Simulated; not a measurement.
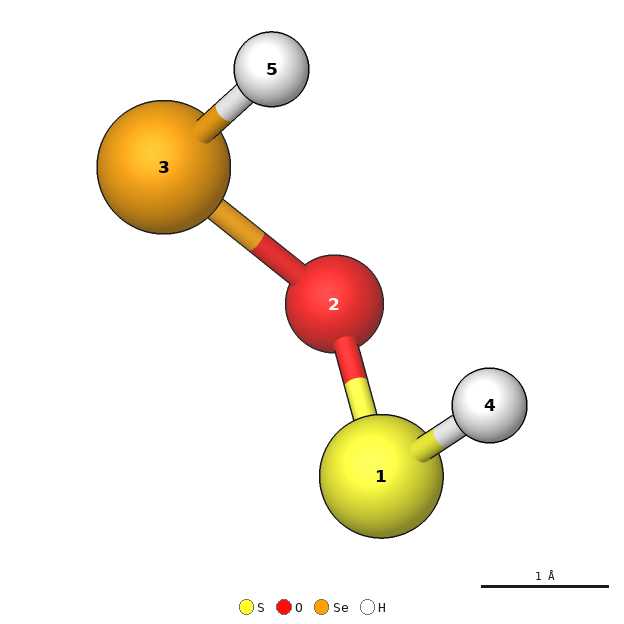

The view is orthographic, and the bar gives the scale. The computed structure is the end point of a PBE0-D4/def2-TZVP optimisation. No frequency run is at hand to confirm it as a minimum.

Write Cartesian coordinates in Å in the frame of the picture: x to the right, y up, z towards the viewer, origin at the mean of the atomic positions.

```xyz
5
H2OSSe
S    0.42  -1.51  -0.08
O    0.05  -0.15  -0.95
Se  -1.30   0.92  -0.35
H    1.27  -0.95   0.80
H   -0.45   1.70   0.58
```

Run time: the PBE0-D4/def2-TZVP relaxation behind this (5 atoms in its input) took 17 s of wall time on 2 threads of Arm Neoverse V2. The host was shared with other jobs. The program was a development build.
